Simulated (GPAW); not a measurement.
# VBr3 monolayer: work function by functional and basis, part 2 of 2

Aim: the work function of both faces of VBr3 monolayer, and its spread over functionals and bases.

GPAW 26.7.0; GPAW, PAW setups; layer in a repeated cell with vacuum, relaxation of atoms and in-plane cell (the session's first sound run).

So far, upper work function (eV): step 3 (plane waves, PBE) 5.61; step 4 (LDA) 5.72; step 5 (RPBE) 5.57; step 6 (GPAW, PAW setups) 5.86.

## (7) Self-consistent run: xc = "revPBE"

Level of this step: GPAW, PAW setups; slab in vacuum (GPAW).

The same geometry under revPBE, to see how far the functional moves the levels against the vacuum.

File run.py:

```python
import json
import numpy as np
from ase import Atoms
from gpaw import GPAW, PW

slab = Atoms(
    ['Br', 'Br', 'Br', 'V', 'V', 'Br', 'Br', 'Br'],
    positions=[
        [4.14024, 0.00000, 9.00000],
        [-2.07012, 3.58556, 9.00000],
        [1.23444, 2.13813, 9.00000],
        [0.00000, 3.81579, 10.46471],
        [3.30458, 1.90789, 10.46471],
        [2.46890, 0.00000, 11.92943],
        [-1.23444, 2.13813, 11.92943],
        [2.07012, 3.58556, 11.92943]],
    cell=[[6.60914, 0.0, 0.0], [-3.30457, 5.72368, 0.0], [0.0, 0.0, 20.9294]],
    pbc=[True, True, False],
    magmoms=[0.0, 0.0, 0.0, 1.0, 1.0, 0.0, 0.0, 0.0])

slab.calc = GPAW(mode=PW(400), xc='revPBE', kpts={'size': (6, 6, 1), 'gamma': True},
                 occupations={'name': 'fermi-dirac', 'width': 0.05}, nbands='160%',
                 convergence={'density': 1e-05}, maxiter=200,
                 poissonsolver={'dipolelayer': 'xy'},
                 symmetry={'tolerance': 1e-3}, txt='slab.txt')
result = {}
energy = slab.get_potential_energy()
fermi = slab.calc.get_fermi_level()
v = slab.calc.get_electrostatic_potential().mean((0, 1)) - fermi
n = slab.calc.get_pseudo_density().mean((0, 1))
L = slab.cell[2, 2]
z = np.arange(len(v)) * L / len(v)
low, high = slab.positions[:, 2].min(), slab.positions[:, 2].max()
below, above = np.interp([low - 6.8, high + 6.8], z, v)
slopes = [np.interp(x, z, np.gradient(v, z)) for x in (low - 6.8, high + 6.8)]
eps = np.array([[slab.calc.get_eigenvalues(k, s) for k in range(len(slab.calc.get_ibz_k_points()))]
                for s in range(slab.calc.get_number_of_spins())]) - fermi
top, bottom = eps[eps < 0].max(), eps[eps > 0].min()
dipole = slab.get_dipole_moment()[2]
print(f'energy {energy:.4f} eV, Fermi level {fermi:.4f} eV, dipole {dipole:.5f} e A')
print(f'potential 6.8 A off the faces, from the Fermi level: lower {below:.4f} eV, upper {above:.4f} eV')
print(f'slope of the potential there: lower {slopes[0]:.5f}, upper {slopes[1]:.5f} eV/A')
print(f'nearest levels on the mesh: {top:.4f} and {bottom:.4f} eV')
print('magnetic moment', round(slab.get_magnetic_moment(), 3))
result.update(energy=energy, fermi=fermi, dipole=dipole, below=below, above=above, slopes=slopes, edges=[top, bottom],
              z=z.tolist(), v=v.tolist(), n=n.tolist(), positions=slab.positions.tolist(),
              forces=slab.get_forces(apply_constraint=False).tolist(), moments=slab.get_magnetic_moments().tolist())
json.dump(result, open('result.json', 'w'))
```

Started as:

```
> OMP_NUM_THREADS=1 OPENBLAS_NUM_THREADS=1 python run.py
```

The program printed:

```text
energy -32.0715 eV, Fermi level -3.1872 eV, dipole 0.00073 e A
potential 6.8 A off the faces, from the Fermi level: lower 5.5550 eV, upper 5.5512 eV
slope of the potential there: lower 0.00001, upper -0.00001 eV/A
nearest levels on the mesh: -0.0559 and 0.0126 eV
magnetic moment 4.0
```

The job ended after 5.8 min (1 thread of Arm Neoverse V1, shared host; peak memory 0.63 GiB).

This step gave:

```
levels nearest the Fermi level on the mesh : -0.05593, 0.01256 eV from the Fermi level
upper work function                        : 5.551 eV
lower work function                        : 5.555 eV
site moments                               : -0.04990, -0.04990, -0.04990, 1.906, 1.906, -0.04990, -0.04990, -0.04990 μB
sum of the site moments                    : 3.512 μB
```

The upper face's work function is 5.551 eV, against 5.614 eV in the first plane-wave PBE run at this geometry.

## (8) Self-consistent run: xc = "vdW-DF2"

The same geometry under vdW-DF2, to see how far the functional moves the levels against the vacuum (the van der Waals functionals take revPBE setups).

run.py: that of step 7 with these lines changed.

```diff
@@ -20,3 +20,3 @@
 
-slab.calc = GPAW(mode=PW(400), xc='revPBE', kpts={'size': (6, 6, 1), 'gamma': True},
+slab.calc = GPAW(mode=PW(400), xc='vdW-DF2', kpts={'size': (6, 6, 1), 'gamma': True},
                  occupations={'name': 'fermi-dirac', 'width': 0.05}, nbands='160%',
```

The program printed:

```text
energy -529.1588 eV, Fermi level -3.5762 eV, dipole 0.00073 e A
potential 6.8 A off the faces, from the Fermi level: lower 6.0185 eV, upper 6.0146 eV
slope of the potential there: lower 0.00001, upper -0.00001 eV/A
nearest levels on the mesh: -0.0757 and 0.0343 eV
magnetic moment 4.0
```

Wall time 6.6 min (1 thread); peak memory 1.1 GiB.

This step gave:

| Property | Result |
| --- | --- |
| dipole along the normal | 7.26e-4 e·Å |
| levels nearest the Fermi level on the mesh | -0.07565, 0.03427 eV from the Fermi level |
| upper work function | 6.015 eV |
| lower work function | 6.019 eV |
| site moments | -0.03017, -0.03017, -0.03017, 1.868, 1.868, -0.03017, -0.03017, -0.03017 μB |
| sum of the site moments | 3.555 μB |

The upper face's work function is 6.015 eV, against 5.614 eV in the first plane-wave PBE run at this geometry.

## (9) Real-space grid: mode = "fd"

A real-space grid is a second complete basis, so it checks the plane-wave result.

run.py: that of step 8 with these lines changed.

```diff
@@ -3,3 +3,3 @@
 from ase import Atoms
-from gpaw import GPAW, PW
+from gpaw import GPAW
 
@@ -20,3 +20,3 @@
 
-slab.calc = GPAW(mode=PW(400), xc='vdW-DF2', kpts={'size': (6, 6, 1), 'gamma': True},
+slab.calc = GPAW(mode='fd', h=0.18, xc='PBE', kpts={'size': (6, 6, 1), 'gamma': True},
                  occupations={'name': 'fermi-dirac', 'width': 0.05}, nbands='160%',
```

The program printed:

```text
energy -34.0022 eV, Fermi level -5.6184 eV, dipole 0.00082 e A
potential 6.8 A off the faces, from the Fermi level: lower 5.6203 eV, upper 5.6164 eV
slope of the potential there: lower -0.00000, upper 0.00000 eV/A
nearest levels on the mesh: -0.0495 and 0.0119 eV
magnetic moment 4.0
```

Run time: 17 min. Hardware: 1 thread; peak memory 2.4 GiB.

Numbers from this step:

- dipole along the normal: 8.19e-4 e·Å
- levels nearest the Fermi level on the mesh: -0.04953, 0.01188 eV from the Fermi level
- upper work function: 5.616 eV
- lower work function: 5.620 eV
- site moments: -0.04521, -0.04521, -0.04521, 1.890, 1.890, -0.04521, -0.04521, -0.04521 μB
- sum of the site moments: 3.509 μB

Electrostatic potential energy of an electron (without an applied field's), less the Fermi level, planar mean against z:

| z (Å) | electrostatic potential energy of an electron (without an applied field's), less the Fermi level, planar mean (eV) |
| --- | --- |
| 0 | 5.62 |
| 1 | 5.62 |
| 2 | 5.62 |
| 3 | 5.62 |
| 4 | 5.62 |
| 5 | 5.62 |
| 6 | 5.62 |
| 7 | 5.54 |
| 8 | 3.77 |
| 9 | -11.5 |
| 10 | -1.98 |
| 11 | -1.67 |
| 12 | -11.2 |
| 13 | 4.15 |
| 14 | 5.56 |
| 15 | 5.61 |
| 16 | 5.62 |
| 17 | 5.62 |
| 18 | 5.62 |
| 19 | 5.62 |
| 20 | 5.62 |

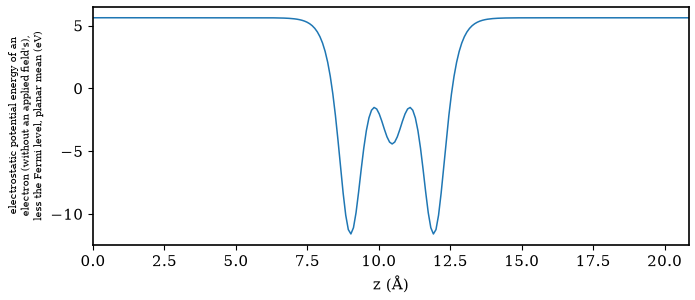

Electrostatic potential energy of an electron (without an applied field's), less the Fermi level, planar mean against z.

The upper face's work function is 5.616 eV, against 5.614 eV in the first plane-wave PBE run at this geometry.

## (10) Atomic orbitals: mode = "lcao"

Atom-centred orbitals end a few angstrom from the surface, which tests how much the density's tail matters.

run.py: that of step 9 with these lines changed.

```diff
@@ -20,4 +20,4 @@
 
-slab.calc = GPAW(mode='fd', h=0.18, xc='PBE', kpts={'size': (6, 6, 1), 'gamma': True},
-                 occupations={'name': 'fermi-dirac', 'width': 0.05}, nbands='160%',
+slab.calc = GPAW(mode='lcao', basis='dzp', h=0.18, xc='PBE', kpts={'size': (6, 6, 1), 'gamma': True},
+                 occupations={'name': 'fermi-dirac', 'width': 0.05}, nbands='120%',
                  convergence={'density': 1e-05}, maxiter=200,
```

The program printed:

```text
energy -32.0963 eV, Fermi level -5.3850 eV, dipole 0.00082 e A
potential 6.8 A off the faces, from the Fermi level: lower 5.3869 eV, upper 5.3830 eV
slope of the potential there: lower -0.00000, upper -0.00000 eV/A
nearest levels on the mesh: -0.0560 and 0.0052 eV
magnetic moment 4.0
```

Elapsed: 91 s, on 1 thread; peak memory 0.65 GiB.

Numbers from this step:

| Item | Value |
| --- | --- |
| levels nearest the Fermi level on the mesh | -0.05605, 0.005209 eV from the Fermi level |
| upper work function | 5.383 eV |
| lower work function | 5.387 eV |
| site moments | -0.04709, -0.04709, -0.04709, 1.908, 1.908, -0.04709, -0.04709, -0.04709 μB |
| sum of the site moments | 3.533 μB |

The upper face's work function is 5.383 eV, against 5.614 eV in the first plane-wave PBE run at this geometry.

## (11) The ladder

Times are for 1 thread of Arm Neoverse V1, shared host. The series side by side:

| no. | run | upper work function (eV) | lower work function (eV) | time | memory (GiB) |
| --- | --- | --- | --- | --- | --- |
| 1 | pw | 5.614 | 5.618 | 5.7 min | 0.63 |
| 2 | LDA | 5.715 | 5.719 | 5.1 min | 0.59 |
| 3 | RPBE | 5.567 | 5.571 | 5.7 min | 0.63 |
| 4 | optPBE vdW | 5.857 | 5.861 | 6.5 min | 1.1 |
| 5 | revPBE | 5.551 | 5.555 | 5.8 min | 0.63 |
| 6 | vdW DF2 | 6.015 | 6.019 | 6.6 min | 1.1 |
| 7 | fd | 5.616 | 5.620 | 17 min | 2.4 |
| 8 | lcao | 5.383 | 5.387 | 91 s | 0.65 |

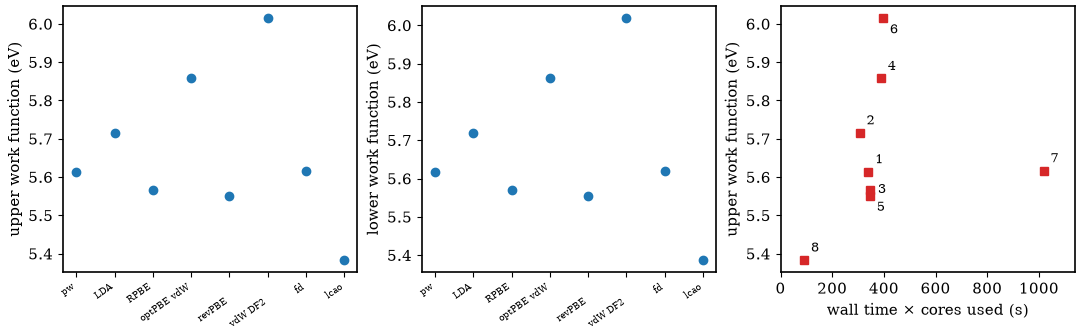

The series as plots; the last panel sets the first result against cost, with the runs numbered as in the table.

## (12) Side by side

Results and costs are gathered.

This step: comparison of work functions, dipole and cost (GPAW 26.7.0).

Ladder, by row:

| step | code | work function, upper (eV) | work function, lower (eV) | dipole (e Å) | wall time (s) | peak memory (GiB) | threads |
| --- | --- | --- | --- | --- | --- | --- | --- |
| pw | GPAW | 5.614 | 5.618 | 7.25e-4 | 339.3 | 0.63 | 1 |
| LDA | GPAW | 5.715 | 5.719 | 7.24e-4 | 306 | 0.59 | 1 |
| RPBE | GPAW | 5.567 | 5.571 | 7.26e-4 | 344.7 | 0.63 | 1 |
| optPBE-vdW | GPAW | 5.857 | 5.861 | 7.25e-4 | 388 | 1.14 | 1 |
| revPBE | GPAW | 5.551 | 5.555 | 7.25e-4 | 345.5 | 0.63 | 1 |
| vdW-DF2 | GPAW | 6.015 | 6.019 | 7.26e-4 | 396.2 | 1.14 | 1 |
| fd | GPAW | 5.616 | 5.62 | 8.19e-4 | 1018 | 2.43 | 1 |
| lcao | GPAW | 5.383 | 5.387 | 8.19e-4 | 90.76 | 0.65 | 1 |

## (13) A changed run

One more run, with changed settings.

This step: GPAW, PAW setups; slab in vacuum (GPAW 26.7.0).

run.py: that of step 10 with these lines changed.

```diff
@@ -3,3 +3,4 @@
 from ase import Atoms
-from gpaw import GPAW
+from gpaw import GPAW, PW
+from gpaw.external import ConstantElectricField
 
@@ -17,9 +18,9 @@
     cell=[[6.60914, 0.0, 0.0], [-3.30457, 5.72368, 0.0], [0.0, 0.0, 20.9294]],
-    pbc=[True, True, False],
+    pbc=[True, True, True],
     magmoms=[0.0, 0.0, 0.0, 1.0, 1.0, 0.0, 0.0, 0.0])
 
-slab.calc = GPAW(mode='lcao', basis='dzp', h=0.18, xc='PBE', kpts={'size': (6, 6, 1), 'gamma': True},
-                 occupations={'name': 'fermi-dirac', 'width': 0.05}, nbands='120%',
-                 convergence={'density': 1e-05}, maxiter=200,
-                 poissonsolver={'dipolelayer': 'xy'},
+slab.calc = GPAW(mode=PW(400), xc='PBE', kpts={'size': (6, 6, 1), 'gamma': True},
+                 occupations={'name': 'fermi-dirac', 'width': 0.05}, nbands='160%',
+                 convergence={'density': 1e-05}, maxiter=50,
+                 external=ConstantElectricField(0.1, [0, 0, 1]),
                  symmetry={'tolerance': 1e-3}, txt='slab.txt')
```

The program printed:

```text
energy -33.9359 eV, Fermi level -3.2486 eV, dipole 0.12363 e A
potential 6.8 A off the faces, from the Fermi level: lower 5.6786 eV, upper 5.5542 eV
slope of the potential there: lower 0.02827, upper 0.02824 eV/A
nearest levels on the mesh: -0.0491 and 0.0113 eV
magnetic moment 4.0
```

Run time: 17 min. Hardware: 1 thread; peak memory 1 GiB.

The run finished. A setting was moved off its sound value on purpose, so it serves as a test and not as the result.

The fault put into the input: a field without a dipole layer in a repeating cell (field = 0.1, dipole = false and pbc_z = true).

Side by side:

| quantity | this run | sound run | difference |
| --- | --- | --- | --- |
| dipole along the normal (e·Å) | 0.12363 | 7.253e-4 | 0.123 |
| sum of the site moments (μB) | 3.5055 | 3.5055 | -1.5e-5 |

One result that differs is the dipole along the normal, 0.124 e·Å against 7.3e-4 e·Å.

## (14) Summary of results

```json
{"work function, both faces": "5.61 eV", "dipole along the normal": "7.3e-4 e Å"}
```

With plane waves and PBE the work function is 5.61 eV on the upper face and 5.62 eV on the lower. Over the sound runs of the table the upper face's work function spans 5.383 (lcao) to 6.015 eV (vdW-DF2). Atomic orbitals miss the plane-wave value by -0.23 eV, since they describe the tail of the density in the vacuum poorly. The small printed dipole stands for a step of -3.5 meV from the lower to the upper face, and the probes find -3.9 meV; values this small are near the numerical noise of both. One magnetic start was tried; another order may lie lower. The layer's cell and atoms come from the relaxation; spin-orbit coupling and temperature are left out.

[Logs are printed without paths, hosts, clocks, repeated set-up lines and the standing remarks that a program may print on its own settings, such as how far it seeks lower states.]

[Hosts, paths, dates, database ids (printed as entryN), source tags and the programs' standing remarks are cut or masked in the printed files.]
